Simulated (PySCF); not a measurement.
Run report: SiH4O, frequency calculation

SiH4O, computed with RKS PBE0-D4/def2-TZVP, density fitting (PySCF 2.14.0).

The geometry comes from this level: PBE0-D4/def2-TZVP.

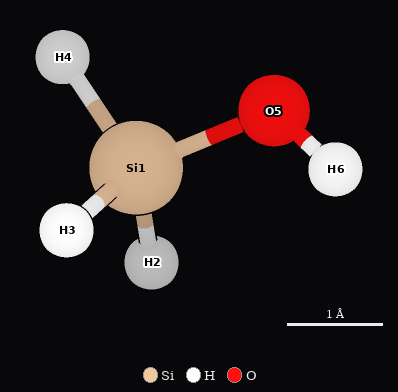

The input geometry (ball-and-stick view, seen at a tilt; atoms are numbered from 1 in the order of the input).

**Summary**

```json
{"quantity": "outcome", "value": "converged"}
{"quantity": "total energy", "value": "−9986.2876 eV"}
{"quantity": "hardware", "value": "4 threads of Arm Neoverse V1, 23 GiB of memory available, shared host"}
{"quantity": "wall time", "value": "36 s (CPU time 2.1 min)"}
{"quantity": "peak memory", "value": "1.2 GiB"}
```

**The input**
```python
import json, numpy as np
from pyscf import gto, scf, dft, mp, cc
EV, BOHR = 27.211386245988, 0.529177210903
mol = gto.M(atom="""
Si -1.160883 1.128524 -0.830464
H -2.181314 1.896827 -1.595713
H -1.877772 0.145310 0.027686
H -0.367635 2.049090 0.015230
O -0.080213 0.389070 -1.830695
H -0.417846 -0.243622 -2.465193
""", basis="def2-tzvp", charge=0, spin=0, max_memory=8670, verbose=0)
def mean_field(mol, dm=None):
    mf = dft.RKS(mol, xc="pbe0").density_fit()
    mf.conv_tol = 1e-9; mf.grids.level = 4
    mf.kernel(dm0=dm)
    if not mf.converged: mf = mf.newton().run(mf.mo_coeff, mf.mo_occ)
    assert mf.converged
    return mf
def d4(mol):
    from pyscf.dispersion.dftd4 import DFTD4Dispersion
    real = gto.M(atom=[(mol.atom_pure_symbol(i), mol.atom_coord(i)) for i in range(6)], unit='B', charge=mol.charge, spin=None, basis='def2-svp', verbose=0)
    r = DFTD4Dispersion(real, xc="pbe0", atm=True).get_dispersion(grad=True); return r["energy"], r["gradient"]
def energy_and_gradient(mol, dm=None):
    mf = mean_field(mol, dm); e, g = d4(mol)
    return mf, (mf.e_tot + e) * EV, (mf.nuc_grad_method().kernel()[:6] + g) * EV / BOHR
out = {}
from pyscf.hessian import thermo
mf = mean_field(mol); n = mol.natm; h = mf.Hessian().kernel(); x0 = mol.atom_coords()
for i in range(n):
    for a in range(3):
        g = []
        for s in (1, -1):
            x = x0.copy(); x[i, a] += s * 0.005; g.append(d4(mol.set_geom_(x, unit='B', inplace=False))[1])
        h[i, :, a, :] += (g[0] - g[1]) / 0.01
for i in range(n): h[i, i] -= h[i].sum(0)  # translational sum rule: the analytic Hessian lacks the grid's response
w = thermo.harmonic_analysis(mol, h, imaginary_freq=False)['freq_wavenumber']; r = w[w > 0] * 1.239842e-4; T = [298.15, 498.15, 698.15, 898.15]
print("Vibrations: " + " ".join(f"{a:.2f}" for a in w) + f" cm⁻¹, zero-point energy {r.sum() / 2:.6f} eV")
A = [r.sum() / 2 + 8.617333e-5 * t * np.log(1 - np.exp(-r / 8.617333e-5 / t)).sum() for t in T]
out.update(energy=(mf.e_tot + d4(mol)[0]) * EV, converged=True, hessian=(h.transpose(0, 2, 1, 3).reshape(3 * n, -1) * EV / BOHR**2).round(5).tolist(), temperatures=T, free_energy=A)
out['s2'] = mf.spin_square()[0]; out['nelec'] = mol.nelec
print(f"Total energy {out['energy']:.6f} eV, <S^2> {out['s2']:.4f}")
json.dump(out, open("out.json", "w"), default=float)
```

Launched with:
```bash
OMP_NUM_THREADS=4 python run.py
```

**Output**
```
Vibrations: 196.87 679.90 719.13 847.85 908.12 946.42 966.76 993.02 2206.50 2211.18 2258.51 3930.65 cm⁻¹, zero-point energy 1.045491 eV
Total energy -9986.287636 eV, <S^2> 0.0000
```

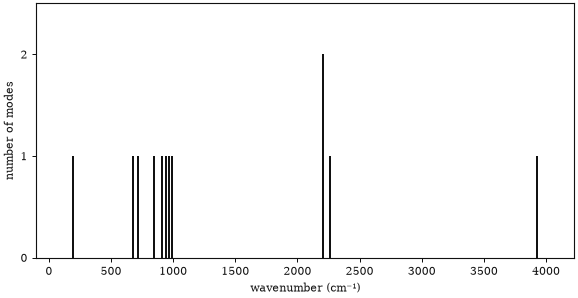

Harmonic vibrational wavenumbers from the force constants; neighbouring modes closer than 17 cm⁻¹ are counted in one stick. 12 modes from 197 to 3931 cm⁻¹, none imaginary.
